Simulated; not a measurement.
**K2Ru: one candidate of a structure search**

Where does this trial cell of K2Ru go when cell and atoms are let free?

Method: DFT PBE, scalar-relativistic, plane waves, PAW.

## Step 1: The starting structure

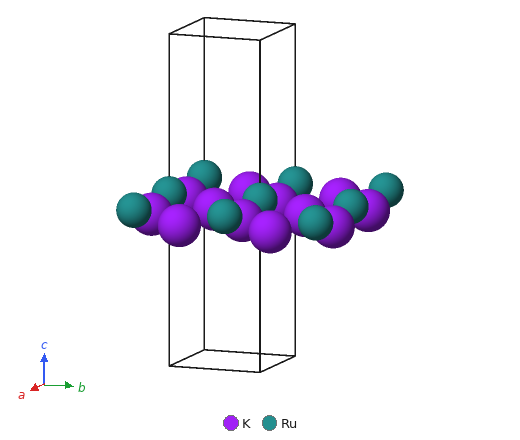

The starting structure, seen slightly off an axis (potassium purple, ruthenium teal). 2×2×1 cells are drawn. Atoms on the faces are drawn again on the opposite ones.

Coordinates:

```
K Ru
1.0
     4.32752    0.00000    0.00000
     0.00000    4.32752    0.00000
     0.00000    0.00000   15.00000
K Ru
2 1
Cartesian
  0.0000 2.1638 7.2248
  2.1638 0.0000 7.2248
  0.0000 0.0000 7.7752
```

Recipe of the guess: random sheet by layer group and Wyckoff sites. The dimensions are guesses.

Only a and b are periodic; c spans vacuum, so the box's volume, pressure and space group aren't properties of the sheet.

## Step 2: A first look at the guess

input.yaml

```yaml
crystal:
  lattice:
    - [4.327516, 0.0, 0.0]
    - [0.0, 4.327516, 0.0]
    - [0.0, 0.0, 15.0]
  atoms:
    - { symbol: K, position: [0.0, 0.5, 0.48165567] }
    - { symbol: K, position: [0.5, 0.0, 0.48165567] }
    - { symbol: Ru, position: [0.0, 0.0, 0.51834433] }
  periodic: [true, true, false]
basis:
  ecutwfc: 420
kpoints:
  mp_grid: { grid: [4, 4, 1] }
hamiltonian:
  xc: pbe
scf:
  occupations: { method: gaussian, width: 0.1 }
  lower_state_search: "off"
output:
  forces: true
  stress: true
  eigenvalues: true
```

Command:

```
> dft run input.yaml --threads 1 --pin off --max-ram 2048MiB --backend cpu --events-out ev --progress --plain --runs-dir out
```

Log (excerpt; [...] marks lines left out):

```text
Warning: crystal.periodic: the lattice vector that does not repeat stood 0.000° off the slab's normal, 15.000 Å along it as the deck builds it. The run solves the slab on a vector along the normal, 24.901 Å long, with every atom where it was (on the deck's vector they left 14.45 Å outside [...]
Warning: RAYON_NUM_THREADS=1 ignored (pool sized by the plan → 1); use --threads N
[...]
Pseudopotentials: kind: paw
Pseudopotential: K, paw, valence charge 9, recommended cutoff 420 eV (normal), K.paw
Pseudopotential: Ru, paw, valence charge 16, recommended cutoff 420 eV (normal), Ru.paw
Functional definition: PBE
[...]
Crystal: 3 atoms, lattice volume = 466.324 Å³
Basis set: ecut = 420 eV, 9115 PW (Γ), exchange–correlation on 60×60×360 points (8 copies of the dense FFT grid, shifted against one another)
[...]
SCF iter  11: F=-8944.881403 eV  HF=-8944.881403 eV  |F-HF|=2.01e-8  |Δ(HF+E_count)|=   3.96e-7  Δρ=3.61e-6  dr2=8.59e-8  ethr=2.94e-10  ⟨swp⟩=11.8  Hψ=842  notcnv=0
[...]
SCF converged after 11 iterations
Free energy (F): -8944.881403 eV
[...]
E sigma→0 (E₀):  -8944.866397 eV
Entropy (-TS):   -0.030012 eV (-10.004 meV/atom)
Fermi energy:    -2.942989 eV
[...]
--- Forces (eV/Å), atoms counted from 1 ---
  atom   1  K      0.00000000     0.00000000    -0.73306917
  atom   2  K      0.00000000     0.00000000    -0.73306917
  atom   3  Ru    -0.00000000     0.00000000     1.46626064
[...]
--- 2D stress c σ (N/m, compression-positive) ---
       13.146184       0.000000       0.000000
        0.000000      13.146184       0.000000
        0.000000       0.000000       0.000000
  P = ½ c Tr σ = 13.1462 N/m
--- Band table (eV; the first three rows and the last of 6) ---
[... band rows left out ...]
[...]
  ° read free of the cell's end (the report's vacuum.weakly_bound_levels)
```

Wall time 9.1 s (1 thread of Intel Xeon Platinum 8259CL at 2.50GHz (Skylake/Cascade Lake), shared host); peak memory 0.53 GiB.

The probe gives largest force 1.47 eV/Å, gap on this mesh none (metal). A guess like this is first relaxed loosely on the coarse mesh.

(Continued in part 2 of 3.)
